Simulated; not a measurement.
# C$_{6}$H$_{2}$MoO$_{6}$: a changed input and its effect

System: C$_{6}$H$_{2}$MoO$_{6}$ (Mo(C(OH)H)(CO)5).
Method of run A: RKS PBE-D4/def2-TZVP.

The geometry comes from this level: r2SCAN-D4/def2-SVP. Text and figures count atoms from 1; the logs count them from 0 in places.

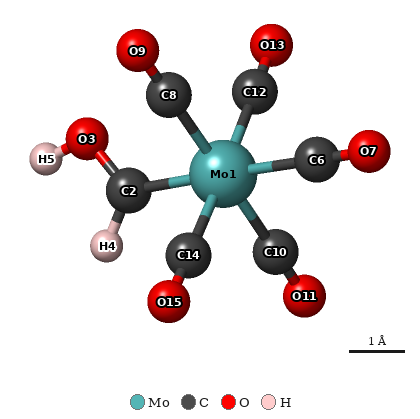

The structure (ball-and-stick view, seen at a tilt; atoms are numbered from 1 in the order of the input). Sticks mark near contacts. Bond lengths as drawn: C–H 1.11 Å, C–Mo 2.05 to 2.09 Å, C–O 1.15 to 1.32 Å and H–O 0.97 Å.

Input file, run A:
```yaml
crystal:
  periodic: [false, false, false]
  atoms:
    - {symbol: Mo, position_ang: [-0.043101, -0.048878, -0.435235]}
    - {symbol: C, position_ang: [-0.046420, -0.045191, 1.657166]}
    - {symbol: O, position_ang: [0.673361, 0.742436, 2.438091]}
    - {symbol: H, position_ang: [-0.677970, -0.729167, 2.269417]}
    - {symbol: H, position_ang: [0.514425, 0.572418, 3.382925]}
    - {symbol: C, position_ang: [-0.068477, -0.083522, -2.506685]}
    - {symbol: O, position_ang: [-0.077561, -0.097382, -3.656933]}
    - {symbol: C, position_ang: [2.010018, -0.008264, -0.420854]}
    - {symbol: O, position_ang: [3.159026, 0.028555, -0.393717]}
    - {symbol: C, position_ang: [-2.093683, -0.062960, -0.396912]}
    - {symbol: O, position_ang: [-3.244496, -0.076802, -0.365054]}
    - {symbol: C, position_ang: [0.008746, 2.003010, -0.425257]}
    - {symbol: O, position_ang: [0.051050, 3.152070, -0.403459]}
    - {symbol: C, position_ang: [-0.071470, -2.097725, -0.388928]}
    - {symbol: O, position_ang: [-0.093457, -3.248576, -0.354555]}
basis:
  gaussian: {orbitals: def2-TZVP, initial_orbitals: start.molden}
hamiltonian: {xc: pbe, dispersion: d4}
scf: {omitted_lower_state_checks: [starts]}
output: {orbitals: {seedname: orbitals}}
```

Command:
```bash
dft run in.yaml --threads 4 --pin off --events-out ev --progress --plain --max-ram 9574MiB
```

Hardware: 4 threads of Intel Xeon @ 2.50GHz, 180 GiB of memory available, shared host.

Output (run A):
```
Functional definition: PBE
  parameter kappa = 0.804
  parameter beta = 0.06672455060314922
  exchange = pbe_x(kappa = kappa, mu = beta*pi^2/3)
  correlation = pbe_c(beta = beta)
these checks for a lower state are left out or cut short: starts
2382 factors; their error is unknown
mean field evaluation 1: about -20383.4937 eV, gradient 1.6e1 eV
mean field evaluation 2: about -20383.8569 eV, gradient 4.1e-1 eV
mean field evaluation 4: about -20383.8353 eV, gradient 4.2e-1 eV
mean field evaluation 8: about -20383.8355 eV, gradient 2.2e-5 eV
mean field -20383.83551075 eV, -749.0921383599 hartree, gradient 2.2e-5 eV, S^2 0.000000; 0 other end points of the search recorded, 0 dependent functions left out
reference -20383.83557460 eV, -749.0921407064 hartree; 50, 50 occupied and 374, 374 virtual orbitals, 2382 factors
Total energy: -20384.40532219 eV, -749.1130785444 hartree
Checks for a lower state left out: starts
```

The input of run B differs as follows (lines with − go, lines with + come):
```diff
-hamiltonian: {xc: pbe, dispersion: d4}
+hamiltonian: {xc: {name: B97M-V}}
```

How does run B compare with run A?

The total energies belong to different models, so their difference says nothing on which is more stable or more accurate. The LUMO goes from −3.28 to −3.06 eV. On the same kind of shared host run B took about 3 times as long.

Output (run B):
```
Functional definition: B97M-V
  parameter cx00 = 1.000
  parameter cx01 = 1.308
  parameter cx02 = 1.901
  parameter cx10 = 0.416
  parameter cx11 = 3.070
  parameter css00 = 1.000
  parameter css02 = -1.855
  parameter css10 = -5.668
  parameter css32 = -20.497
  parameter css42 = -20.364
  parameter cos00 = 1.000
  parameter cos01 = 1.573
  parameter cos03 = -6.298
  parameter cos10 = 2.535
  parameter cos32 = -6.427
  parameter b = 6.0
  parameter c = 0.01
  gx(w, u) = cx00 + cx01*u + cx02*u^2 + (cx10 + cx11*u)*w
  gss(w, u) = css00 + css02*u^2 + css10*w + (css32*w^3 + css42*w^4)*u^2
  gos(w, u) = cos00 + cos01*u + cos03*u^3 + cos10*w + cos32*w^3*u^2
  exchange = spin_sum(e_x_unif_s*gx(b97_w, b97_u_x))
  correlation = spin_sum(e_c_pw_mod_same_spin*gss(b97_w, b97_u_same))
      + integral(e_c_pw_mod_opposite_spin*gos(b97_w_opposite, b97_u_opposite)) + vv10(b, c)
these checks for a lower state are left out or cut short: starts
2382 factors; their error is unknown
mean field evaluation 1: about -20398.5821 eV, gradient 2.5e1 eV
mean field evaluation 2: about -20399.0516 eV, gradient 5.4e-1 eV
mean field evaluation 4: about -20399.0416 eV, gradient 4.6e-1 eV
mean field evaluation 8: about -20399.0419 eV, gradient 1.5e-5 eV
mean field -20399.04188778 eV, -749.6509624088 hartree, gradient 1.5e-5 eV, S^2 0.000000; 0 other end points of the search recorded, 0 dependent functions left out
reference -20399.04197012 eV, -749.6509654346 hartree; 50, 50 occupied and 374, 374 virtual orbitals, 2382 factors
Total energy: -20399.04197012 eV, -749.6509654346 hartree
Checks for a lower state left out: starts
```

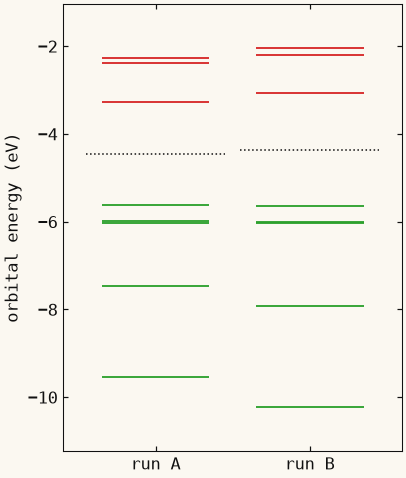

The five highest filled and three lowest empty orbital energies of the two runs; the dotted lines part filled from empty levels. The HOMO–LUMO gap is 2.35 eV in run A and 2.59 eV in run B.

The two runs side by side:

```tsv
quantity	run A	run B
outcome	converged	converged
total energy (hartree)	−749.113079	−749.650965
HOMO (eV)	−5.63	−5.65
LUMO (eV)	−3.28	−3.06
basis functions	424	424
wall time (shared host)	19 s	57 s
```
